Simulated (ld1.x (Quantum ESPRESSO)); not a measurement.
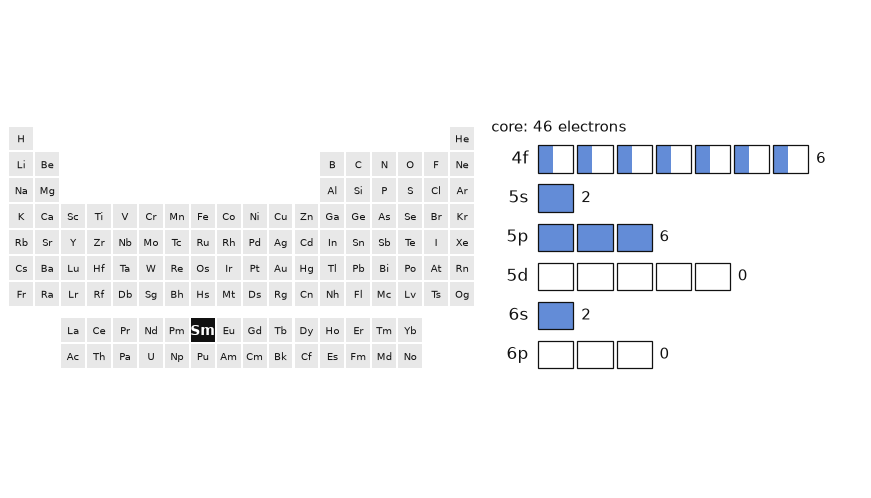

Left, the place of samarium in the periodic table; right, the valence shells of the reference configuration: a box for each of the 2l + 1 orbitals, shaded by the share of the shell that is filled, with the electron count at the right.

Run report: Sm, pseudopotential generation (part 1 of 2)

- system: samarium (Sm, Z = 62), core [Kr] 4d10, reference valence 4f6 5s2 5p6 5d0 6s2 6p0, valence charge 16.
- method: PAW potential, PBE, scalar-relativistic, made with ld1.x (Quantum ESPRESSO) 7.5

## Log
```
     Program LD1 v.7.5
     --------------------------- All-electron run ----------------------------

     Sm
     scalar relativistic calculation

     atomic number is 62.00
     dft =PBE   lsd =0 sic =0 latt =0  beta=0.20 tr2=1.0E-14
     Exchange-correlation= PBE
                           (   1   4   3   4   0   0   0)
     mesh =1259 r(mesh) =  99.27220 a.u. xmin = -7.00 dx = 0.01250
     1 Ry =  13.60569312 eV, c = 137.03599908

     n l     nl                  e(Ry)          e(Ha)          e(eV)
     1 0     1S 1( 2.00)     -3430.9348     -1715.4674    -46680.2466
     2 0     2S 1( 2.00)      -560.6449      -280.3224     -7627.9623
     2 1     2P 1( 6.00)      -500.0836      -250.0418     -6803.9843
     3 0     3S 1( 2.00)      -122.8350       -61.4175     -1671.2552
     3 1     3P 1( 6.00)      -103.9062       -51.9531     -1413.7157
     4 0     4S 1( 2.00)       -24.4078       -12.2039      -332.0844
     4 1     4P 1( 6.00)       -18.1886        -9.0943      -247.4685
     3 2     3D 1(10.00)       -78.2939       -39.1469     -1065.2424
     5 0     5S 1( 2.00)        -3.1802        -1.5901       -43.2685
     5 1     5P 1( 6.00)        -1.7074        -0.8537       -23.2302
     4 2     4D 1(10.00)        -9.4665        -4.7333      -128.7985
     4 3     4F 1( 6.00)        -0.1815        -0.0908        -2.4700
     5 2     5D 1( 0.00)        -0.1236        -0.0618        -1.6818
     6 0     6S 1( 2.00)        -0.2633        -0.1316        -3.5822
     6 1     6P 1( 0.00)        -0.0888        -0.0444        -1.2080

     final scf error:  7.8E-15 reached in  28 iterations

     Etot =  -20854.432852 Ry,  -10427.216426 Ha, -283739.013644 eV

     Ekin =   22293.799343 Ry,   11146.899671 Ha,  303322.592400 eV
     Encl =  -50769.955657 Ry,  -25384.977828 Ha, -690760.436536 eV
     Eh   =    8092.225354 Ry,    4046.112677 Ha,  110100.334842 eV
     Exc  =    -470.501892 Ry,    -235.250946 Ha,   -6401.504350 eV

     normalization and overlap integrals

     s(1S/1S) =  1.000000  <r> =   0.0227  <r2> =    0.0007  r(max) =   0.0144
     s(2S/2S) =  1.000000  <r> =   0.0970  <r2> =    0.0111  r(max) =   0.0819
     s(2P/2P) =  1.000000  <r> =   0.0855  <r2> =    0.0089  r(max) =   0.0662
     s(3S/3S) =  1.000000  <r> =   0.2549  <r2> =    0.0742  r(max) =   0.2341
     s(3P/3P) =  1.000000  <r> =   0.2533  <r2> =    0.0743  r(max) =   0.2283
     s(4S/4S) =  1.000000  <r> =   0.5791  <r2> =    0.3785  r(max) =   0.5408
     s(4P/4P) =  1.000000  <r> =   0.6132  <r2> =    0.4276  r(max) =   0.5615
     s(3D/3D) =  1.000000  <r> =   0.2310  <r2> =    0.0627  r(max) =   0.1869
     s(5S/5S) =  1.000000  <r> =   1.4099  <r2> =    2.2375  r(max) =   1.2654
     s(5P/5P) =  1.000000  <r> =   1.6611  <r2> =    3.1415  r(max) =   1.4339
     s(4D/4D) =  1.000000  <r> =   0.6707  <r2> =    0.5221  r(max) =   0.5903
     s(4F/4F) =  1.000000  <r> =   1.0194  <r2> =    1.4728  r(max) =   0.6129
     s(5D/5D) =  1.000000  <r> =   3.3473  <r2> =   14.1568  r(max) =   2.1660
     s(6S/6S) =  1.000000  <r> =   4.3206  <r2> =   21.2266  r(max) =   3.6615
     s(6P/6P) =  1.000000  <r> =   6.0658  <r2> =   42.3694  r(max) =   4.9425

     ------------------------ End of All-electron run ------------------------

     --------------------- Generating PAW atomic setup --------------------

      Generating local potential from pseudized AE potential:
      Matching radius rcloc =   1.6000

      Local pseudo, rcloc= 1.605 Estimated cut-off energy=     9.68 Ry

      Computing core charge for PAW:

       r > 0.90 : true rho core
       r < 0.90 : rho core = a sin(br)/r    a=  30.85  b=   2.95

      Integrated core pseudo-charge :  12.37
      Wfc-us  5S rcutus= 2.335  Estimated cut-off energy=    10.20 Ry
      Wfc-us  6S rcutus= 2.335  Estimated cut-off energy=    20.60 Ry
      Wfc-us  5P rcutus= 3.074  Estimated cut-off energy=     9.27 Ry
      Wfc-us  6P rcutus= 3.074  Estimated cut-off energy=    17.39 Ry
      Wfc-us  5D rcutus= 2.924  Estimated cut-off energy=    13.24 Ry
      Wfc-us  5D rcutus= 2.924  Estimated cut-off energy=    12.49 Ry
      Wfc-us  4F rcutus= 0.903  Estimated cut-off energy=   190.42 Ry
      Wfc-us  4F rcutus= 0.903  Estimated cut-off energy=   234.17 Ry

     Required augmentation: BESSEL   radius:    0.650000
     Suggested rho cutoff for augmentation: 363.25 Ry

     Estimated PAW energy = -603.836904 Ryd

     The PAW screened D coefficients
     8.85633     4.76174     0.00000     0.00000     0.00000     0.00000
     0.00000     0.00000
     4.76174     2.35860     0.00000     0.00000     0.00000     0.00000
     0.00000     0.00000
     0.00000     0.00000    -0.24430     1.16474     0.00000     0.00000
     0.00000     0.00000
     0.00000     0.00000     1.16474     1.11367     0.00000     0.00000
     0.00000     0.00000
     0.00000     0.00000     0.00000     0.00000     0.10535     0.10523
     0.00000     0.00000
     0.00000     0.00000     0.00000     0.00000     0.10523     0.44769
     0.00000     0.00000
     0.00000     0.00000     0.00000     0.00000     0.00000     0.00000
    -8.63105    -5.45386
     0.00000     0.00000     0.00000     0.00000     0.00000     0.00000
    -5.45386    -3.63187

     The PAW descreened D coefficients (US)
    -3.86913    -4.10776     0.00000     0.00000     0.00000     0.00000
     0.00000     0.00000
    -4.10776    -2.57786     0.00000     0.00000     0.00000     0.00000
     0.00000     0.00000
     0.00000     0.00000    13.80535    -4.98242     0.00000     0.00000
     0.00000     0.00000
     0.00000     0.00000    -4.98242    -6.89083     0.00000     0.00000
     0.00000     0.00000
     0.00000     0.00000     0.00000     0.00000     1.81860     4.14242
     0.00000     0.00000
     0.00000     0.00000     0.00000     0.00000     4.14242     4.51792
     0.00000     0.00000
     0.00000     0.00000     0.00000     0.00000     0.00000     0.00000
    -1.82207    -0.44184
     0.00000     0.00000     0.00000     0.00000     0.00000     0.00000
    -0.44184     0.81879

     ------------------- End of pseudopotential generation -------------------

     --------------------------- All-electron run ----------------------------

     Sm
     scalar relativistic calculation

     atomic number is 62.00
     dft = SLA  PW   PBX  PBC   lsd =0 sic =0 latt =0  beta=0.20 tr2=1.0E-14
     Exchange-correlation=  SLA  PW   PBX  PBC
                           (   1   4   3   4   0   0   0)
     mesh =1259 r(mesh) =  99.27220 a.u. xmin = -7.00 dx = 0.01250
     1 Ry =  13.60569312 eV, c = 137.03599908

     n l     nl                  e(Ry)          e(Ha)          e(eV)
     1 0     1S 1( 2.00)     -3430.9348     -1715.4674    -46680.2466
     2 0     2S 1( 2.00)      -560.6449      -280.3224     -7627.9623
     2 1     2P 1( 6.00)      -500.0836      -250.0418     -6803.9843
     3 0     3S 1( 2.00)      -122.8350       -61.4175     -1671.2552
     3 1     3P 1( 6.00)      -103.9062       -51.9531     -1413.7157
     4 0     4S 1( 2.00)       -24.4078       -12.2039      -332.0844
     4 1     4P 1( 6.00)       -18.1886        -9.0943      -247.4685
     3 2     3D 1(10.00)       -78.2939       -39.1469     -1065.2424
     5 0     5S 1( 2.00)        -3.1802        -1.5901       -43.2685
     5 1     5P 1( 6.00)        -1.7074        -0.8537       -23.2302
     4 2     4D 1(10.00)        -9.4665        -4.7333      -128.7985
     4 3     4F 1( 6.00)        -0.1815        -0.0908        -2.4700
     5 2     5D 1( 0.00)        -0.1236        -0.0618        -1.6818
     6 0     6S 1( 2.00)        -0.2633        -0.1316        -3.5822
     6 1     6P 1( 0.00)        -0.0888        -0.0444        -1.2080

     final scf error:  7.8E-15 reached in  28 iterations

     Etot =  -20854.432852 Ry,  -10427.216426 Ha, -283739.013644 eV

     Ekin =   22293.799343 Ry,   11146.899671 Ha,  303322.592400 eV
     Encl =  -50769.955657 Ry,  -25384.977828 Ha, -690760.436536 eV
     Eh   =    8092.225354 Ry,    4046.112677 Ha,  110100.334842 eV
     Exc  =    -470.501892 Ry,    -235.250946 Ha,   -6401.504350 eV

     normalization and overlap integrals

     s(1S/1S) =  1.000000  <r> =   0.0227  <r2> =    0.0007  r(max) =   0.0144
     s(2S/2S) =  1.000000  <r> =   0.0970  <r2> =    0.0111  r(max) =   0.0819
     s(2P/2P) =  1.000000  <r> =   0.0855  <r2> =    0.0089  r(max) =   0.0662
     s(3S/3S) =  1.000000  <r> =   0.2549  <r2> =    0.0742  r(max) =   0.2341
     s(3P/3P) =  1.000000  <r> =   0.2533  <r2> =    0.0743  r(max) =   0.2283
     s(4S/4S) =  1.000000  <r> =   0.5791  <r2> =    0.3785  r(max) =   0.5408
     s(4P/4P) =  1.000000  <r> =   0.6132  <r2> =    0.4276  r(max) =   0.5615
     s(3D/3D) =  1.000000  <r> =   0.2310  <r2> =    0.0627  r(max) =   0.1869
     s(5S/5S) =  1.000000  <r> =   1.4099  <r2> =    2.2375  r(max) =   1.2654
     s(5P/5P) =  1.000000  <r> =   1.6611  <r2> =    3.1415  r(max) =   1.4339
     s(4D/4D) =  1.000000  <r> =   0.6707  <r2> =    0.5221  r(max) =   0.5903
     s(4F/4F) =  1.000000  <r> =   1.0194  <r2> =    1.4728  r(max) =   0.6129
     s(5D/5D) =  1.000000  <r> =   3.3473  <r2> =   14.1568  r(max) =   2.1660
     s(6S/6S) =  1.000000  <r> =   4.3206  <r2> =   21.2266  r(max) =   3.6615
     s(6P/6P) =  1.000000  <r> =   6.0658  <r2> =   42.3694  r(max) =   4.9425

     ------------------------ End of All-electron run ------------------------

     Computing logarithmic derivative in   3.33387
     Computing logarithmic derivative in   3.33387
     Computing the partial wave expansion
     R is outside the sphere for l=    0 j= 0.00
     R is outside the sphere for l=    0 j= 0.00
     R is outside the sphere for l=    1 j= 0.00
     R is outside the sphere for l=    1 j= 0.00
     R is outside the sphere for l=    2 j= 0.00
     R is outside the sphere for l=    2 j= 0.00
     R is outside the sphere for l=    3 j= 0.00
     R is outside the sphere for l=    3 j= 0.00

     ---------------------- Testing the pseudopotential ----------------------

     Sm
     scalar relativistic calculation

     atomic number is 62.00   valence charge is 16.00
     dft = SLA  PW   PBX  PBC   lsd =0 sic =0 latt =0  beta=0.20 tr2=1.0E-14
     mesh =1259 r(mesh) =  99.27220 xmin = -7.00 dx = 0.01250

     n l     nl             e AE (Ry)        e PS (Ry)    De AE-PS (Ry)
     4 3     4F   1( 6.00)       -0.18154       -0.18162        0.00007
     1 0     5S   1( 2.00)       -3.18018       -3.18025        0.00007
     2 1     5P   1( 6.00)       -1.70739       -1.70745        0.00006
     3 2     5D   1( 0.00)       -0.12361       -0.12365        0.00004
     2 0     6S   1( 2.00)       -0.26329       -0.26331        0.00003
     3 1     6P   1( 0.00)       -0.08879       -0.08881        0.00002

     eps = 5.3E-15  iter = 23

     Etot =  -20854.432852 Ry,  -10427.216426 Ha, -283739.013644 eV
     Etotps =  -603.836886 Ry,    -301.918443 Ha,   -8215.619371 eV

     Ekin =     315.307636 Ry,     157.653818 Ha,    4289.978928 eV
     Encl =    -597.406876 Ry,    -298.703438 Ha,   -8128.134625 eV
     Ehrt =     148.764187 Ry,      74.382093 Ha,    2024.039872 eV
     Ecxc =    -470.501832 Ry,    -235.250916 Ha,   -6401.503546 eV

     ---------------------- End of pseudopotential test ----------------------
```

## Output of the test run (extracts)
```
     ---------------------- Testing the pseudopotential ----------------------

     Sm
     scalar relativistic calculation

     atomic number is 62.00   valence charge is 16.00
     dft =SLA  PW   PBX  PBC   lsd =0 sic =0 latt =0  beta=0.20 tr2=1.0E-14
     mesh =1259 r(mesh) =  99.27220 xmin = -7.00 dx = 0.01250

     n l     nl             e AE (Ry)        e PS (Ry)    De AE-PS (Ry)
     4 3     4F   1( 6.00)       -0.18154       -0.18162        0.00007
     1 0     5S   1( 2.00)       -3.18018       -3.18025        0.00007
     2 1     5P   1( 6.00)       -1.70739       -1.70745        0.00006
     3 2     5D   1( 0.00)       -0.12361       -0.12365        0.00004
     2 0     6S   1( 2.00)       -0.26329       -0.26331        0.00003
     3 1     6P   1( 0.00)       -0.08879       -0.08881        0.00002

     eps = 6.4E-15  iter = 23

     Etot =  -20854.432852 Ry,  -10427.216426 Ha, -283739.013644 eV
     Etotps =  -603.836887 Ry,    -301.918443 Ha,   -8215.619375 eV

     Ekin =     315.307635 Ry,     157.653818 Ha,    4289.978923 eV
     Encl =    -597.406876 Ry,    -298.703438 Ha,   -8128.134625 eV
     Ehrt =     148.764187 Ry,      74.382093 Ha,    2024.039873 eV
     Ecxc =    -470.501832 Ry,    -235.250916 Ha,   -6401.503546 eV

     ---------------------- End of pseudopotential test ----------------------

     ---------------------- Testing the pseudopotential ----------------------

     Sm
     scalar relativistic calculation

     atomic number is 62.00   valence charge is 16.00
     dft =SLA  PW   PBX  PBC   lsd =0 sic =0 latt =0  beta=0.20 tr2=1.0E-14
     mesh =1259 r(mesh) =  99.27220 xmin = -7.00 dx = 0.01250

     n l     nl             e AE (Ry)        e PS (Ry)    De AE-PS (Ry)
     4 3     4F   1( 6.00)       -0.62951       -0.62118       -0.00833  !
     1 0     5S   1( 2.00)       -3.63292       -3.62458       -0.00834  !
     2 1     5P   1( 6.00)       -2.15899       -2.15325       -0.00574  !
     3 2     5D   1( 0.00)       -0.52929       -0.52756       -0.00173
     2 0     6S   1( 1.00)       -0.61881       -0.61737       -0.00144
     3 1     6P   1( 0.00)       -0.39011       -0.39114        0.00103

     eps = 8.9E-16  iter = 45

     Etot =  -20853.995804 Ry,  -10426.997902 Ha, -283733.067302 eV
     Etotps =  -603.400067 Ry,    -301.700034 Ha,   -8209.676145 eV
     dEtot_ae =       0.437048 Ry
     dEtot_ps =       0.436819 Ry,   Delta E=       0.000229 Ry

     Ekin =     315.760207 Ry,     157.880104 Ha,    4296.136482 eV
     Encl =    -590.853572 Ry,    -295.426786 Ha,   -8038.972376 eV
     Ehrt =     141.949236 Ry,      70.974618 Ha,    1931.317749 eV
     Ecxc =    -470.255939 Ry,    -235.127970 Ha,   -6398.158000 eV

     ---------------------- End of pseudopotential test ----------------------
```

(Continued in part 2.) Outcome of the run: generated, but the overlap operator is not positive, so unusable.

The calculation behind this needed 1.9 s on one thread (processor not recorded).
